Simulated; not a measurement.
# States layer by layer in S/Ta(100)

The density of states of S/Ta(100), projected onto the atoms of each layer (PBE, 5 × 5 k-points in the plane). Symbols along the top name the layers, the dashed line is the Fermi level. The brightest or darkest 1 % of values share one colour.

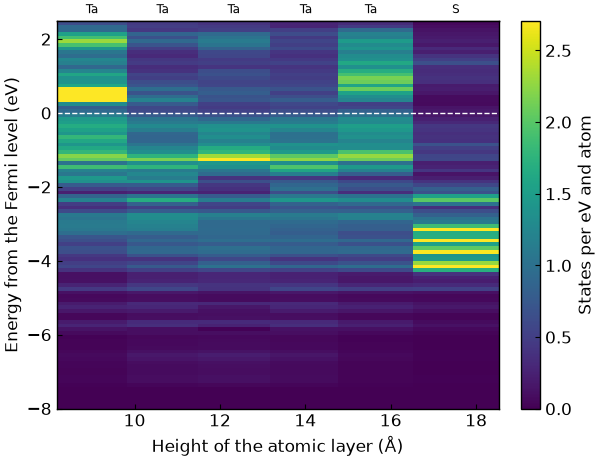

The filled S states in this window gather around −3.8 eV: 58 % of them lie within 0.75 eV of it. Within 1 eV of the Fermi level the Ta layer at 9.0 Å has the most states, 1.76 per eV and atom, and the S layer at 17.5 Å (one atom a cell, where full layers have four) the fewest, 0.28. There is one S atom to 43.8 Å² of surface. S sits on the upper face alone, at bridge sites; whether it would rather sit elsewhere isn't told here. The lower face is bare. Only some of the empty bands were computed, so the map stops below the last of them and may lack states near its top. Spin–orbit coupling is left out.

The run (relaxation of atoms and DOS, PBE, Ta20S, 21 atoms, k-mesh 5×5×1, cutoff 420 eV) took 7.6 min on 4 threads of Arm Neoverse V1, shared host.
